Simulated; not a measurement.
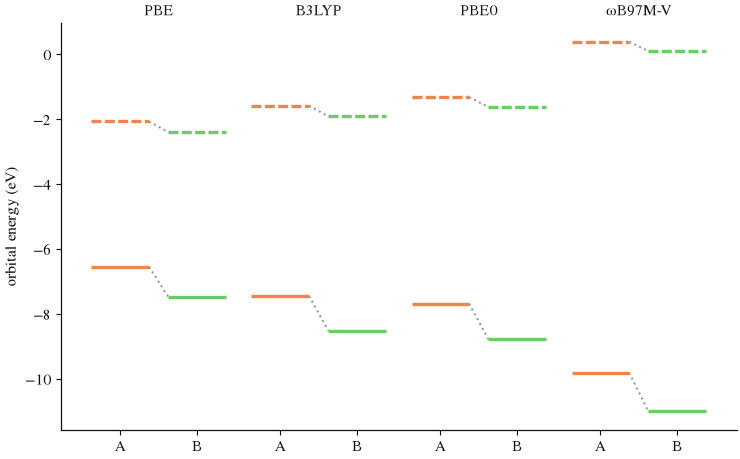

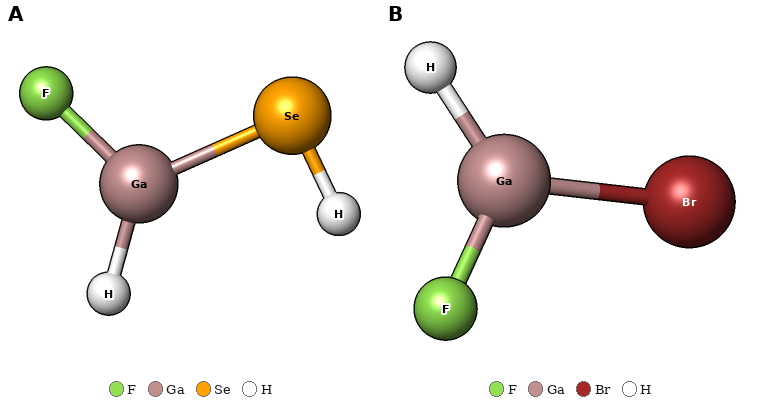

One change: A, GaH₂SeF (SMILES [F][GaH][SeH]), becomes B, GaHBrF (SMILES [F][GaH][Br]). SeH on Ga is replaced by Br. HOMO (solid) and LUMO (dashed) computed in def2-TZVPP at PBE0-D4/def2-TZVP geometries, both minima by their frequencies, gas phase. Empty levels above zero depend strongly on the basis.

Q: What does the change do to HOMO and LUMO?

A: PBE: the HOMO falls by 0.92 eV, the LUMO falls by 0.33 eV, and the separation goes from 4.48 to 5.07 eV. B3LYP: the HOMO falls by 1.06 eV, the LUMO falls by 0.33 eV, and the separation goes from 5.86 to 6.60 eV. PBE0: the HOMO falls by 1.10 eV, the LUMO falls by 0.30 eV, and the separation goes from 6.36 to 7.16 eV. ωB97M-V: the HOMO falls by 1.19 eV, the LUMO falls by 0.28 eV, and the separation goes from 10.20 to 11.10 eV.

Q: Do the functionals agree on the effect?

A: They agree on the direction for both levels; the HOMO shift lies between −1.19 and −0.92 eV and the LUMO shift between −0.33 and −0.28 eV, while the separations themselves differ by up to 6.0 eV between functionals.
